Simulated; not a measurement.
H2PSSe (doublet)

Input

```
crystal:
  periodic: [false, false, false]
  atoms:
    - {symbol: P, position_ang: [-0.450048, -0.112948, -0.196235]}
    - {symbol: S, position_ang: [1.139372, 1.298608, -0.102040]}
    - {symbol: Se, position_ang: [0.109321, -2.106057, -0.731776]}
    - {symbol: H, position_ang: [1.439131, 1.019571, 1.185622]}
    - {symbol: H, position_ang: [-1.101307, 0.450835, -1.328481]}
basis:
  gaussian:
    orbitals: def2-TZVPD
hamiltonian:
  xc: {name: PBE0}
magnetization:
  spin_polarized: true
  initial_magnetization: 1
output: {forces: true, orbitals: {seedname: orbitals}}
```

Launched as:

```sh
dft run input.yaml --threads 1 --pin off --max-ram 2610MiB --events-out events.jsonl --progress --plain --runs-dir runs
```

Geometry: PBE0-D3(BJ)/def2-SVP.

These are results of an electronic-structure code, isolated molecule in a Gaussian basis; Kohn-Sham density functional theory, functional PBE0, not measurements.

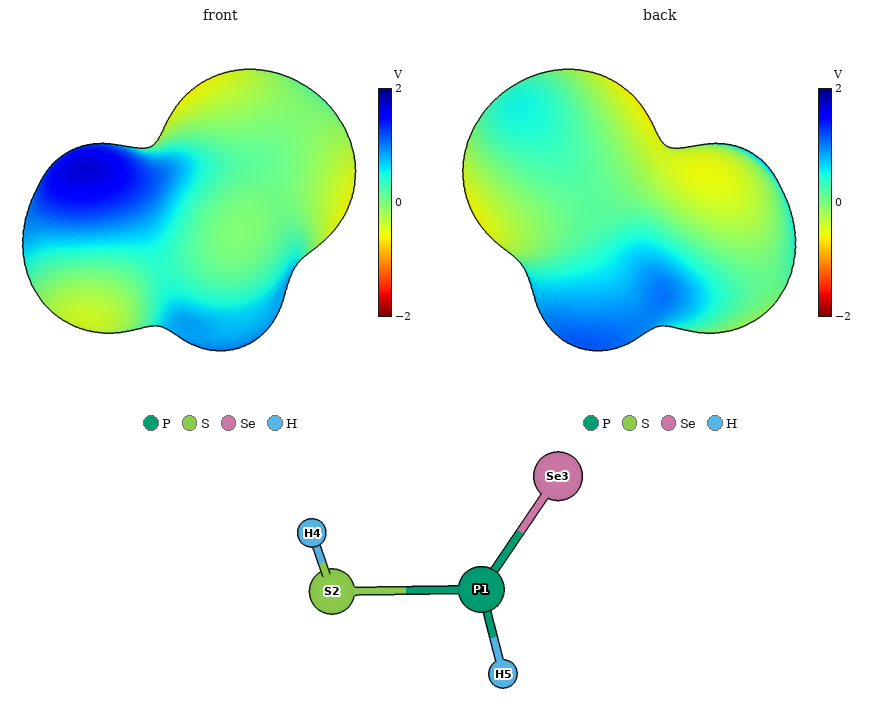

Figure 1. The molecular electrostatic potential painted on the density surface at 0.002 e/bohr³, seen from the front and from behind; red is negative and blue positive. The bare structure is drawn below in the same view.

Where is the surface potential most negative and most positive?

The most negative region (about −0.6 V) lies over Se3, the most positive (about +1.7 V) over H4.

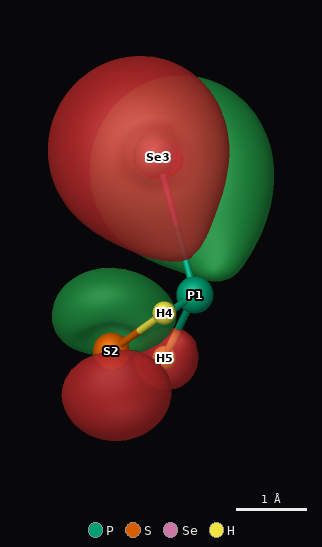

Figure 2. One frontier orbital at ±0.1 Å⁻³ᐟ² (green and red are the two phases), seen at an oblique angle.

Which orbital is it: HOMO (β) or LUMO (β)?

The HOMO (β), at −7.00 eV. Its weight (Hirshfeld) is mainly on Se3 (about 80 %) and S2 (about 10 %); largely a lone pair of Se3.

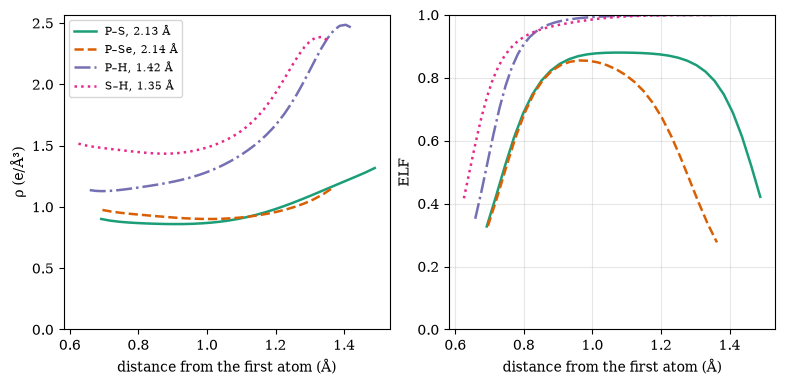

Figure 3. Total electron density and electron localisation function along straight lines between neighbouring atoms. The curves leave out the atomic cores.

What can be read from the curves?

P–S (2.13 Å): the density is about 0.89 e/Å³ at the midpoint; the ELF peaks at about 0.90 between the atoms: a shared electron pair.
P–Se (2.14 Å): ρ at the midpoint is about 0.91 e/Å³; the ELF peaks at about 0.85 between the atoms (a covalent bond).
P–H (1.42 Å): ρ at the midpoint is about 1.1 e/Å³; the ELF climbs to about 1 towards the hydrogen, as it does in any bond to H.
S–H (1.35 Å): ρ at the midpoint is about 1.5 e/Å³; the ELF climbs to about 1 towards the hydrogen.

Time and hardware: the run behind this (5 atoms in its input) needed 23 s (wall time) on one thread of Intel Xeon 6975P-C (Granite Rapids). The host was shared with other jobs. The program was a development build.
